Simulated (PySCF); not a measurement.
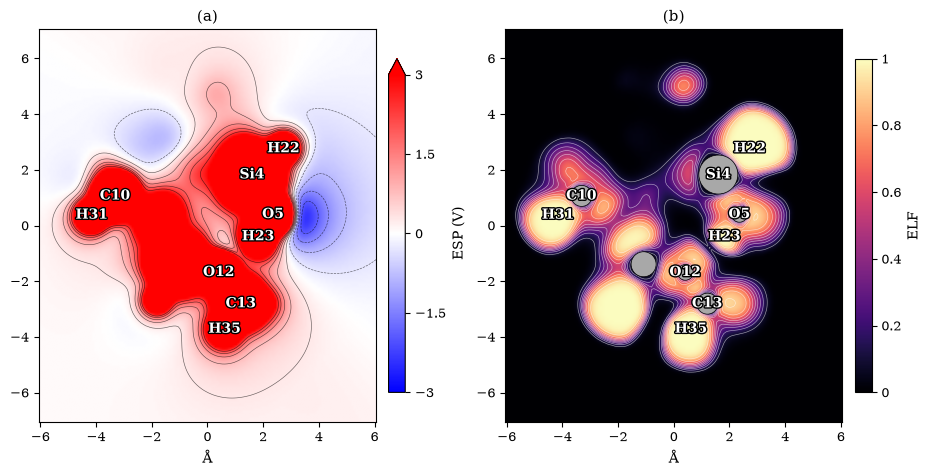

Figure. C$_{7}$H$_{25}$FO$_{4}$Si$_{5}$. (a) electrostatic potential; (b) electron localisation function on the plane of atoms Si4, O5 and H23. Grey discs cover the atomic cores in the ELF map.

Geometry: GFN2-xTB.

All numbers below come from PySCF, PBE0/6-31G*, SCF density, gas phase, non-relativistic.

```xyz
42

C     3.9490   -1.6767    1.9511
O     2.6581   -1.8029    1.4442
Si    2.1090   -1.4631   -0.0664
Si    2.4650    0.7282   -0.6892
O     1.7929    0.9918   -2.1386
O     1.6005    1.6793    0.3295
C     1.6867    1.7593    1.7167
Si   -0.1726   -1.9579    0.2497
C    -0.6029   -3.7261   -0.3826
C    -0.6809   -1.9260    2.0999
Si   -1.5992   -0.4149   -0.7862
O    -0.7712   -0.2520   -2.2138
C    -1.2852    0.2620   -3.4055
Si   -2.1234    1.6738    0.0920
C    -1.1955    3.2006   -0.5705
C    -3.9842    2.0975    0.2073
F    -1.6854    1.5581    1.6711
H     3.9178   -1.8825    3.0221
H     4.3387   -0.6673    1.7902
H     4.6220   -2.3899    1.4694
H     2.8244   -2.3689   -1.0066
H     3.7982    1.3220   -0.8759
H     0.9042    0.6645   -2.2958
H     2.5434    2.3729    2.0103
H     0.7714    2.2185    2.0893
H     1.7962    0.7683    2.1647
H    -0.4242   -3.8067   -1.4508
H    -1.6476   -3.9676   -0.2072
H    -0.0028   -4.4871    0.1086
H    -0.0046   -2.5320    2.6942
H    -1.6871   -2.3049    2.2578
H    -0.6475   -0.9161    2.4974
H    -2.9168   -0.9975   -1.1811
H    -0.5719    0.0621   -4.2057
H    -2.2372   -0.2144   -3.6469
H    -1.4443    1.3403   -3.3264
H    -1.3597    4.0726    0.0585
H    -1.5053    3.4605   -1.5791
H    -0.1266    3.0095   -0.5941
H    -4.1515    3.0112    0.7715
H    -4.4332    2.2274   -0.7726
H    -4.5239    1.3008    0.7106
```

Q: Describe what can be read from this map.

A:
- The plane passes through Si, O, C and H nuclei.
- C–O (1.40 Å): the ELF peaks at about 0.90 between the atoms; a polar covalent bond.
- Si–O (1.62 Å): the ELF peaks at about 0.85 between the atoms (a polar covalent bond).
- O–H (0.96 Å): the ELF climbs to about 1 towards the hydrogen, as it does in any bond to H; a covalent bond by its length.
- The ELF also peaks beside O5, away from the bonds: lone-pair regions.
- Outside the dense part of the molecule the potential is most negative (−2.4 V) near O5.

The PBE0/6-31G* NMR shielding run behind this (42 atoms in its input) needed 3.4 min of wall time on one thread of Arm Neoverse V2, with a peak memory of 2.1 GiB. The host was shared with other jobs.
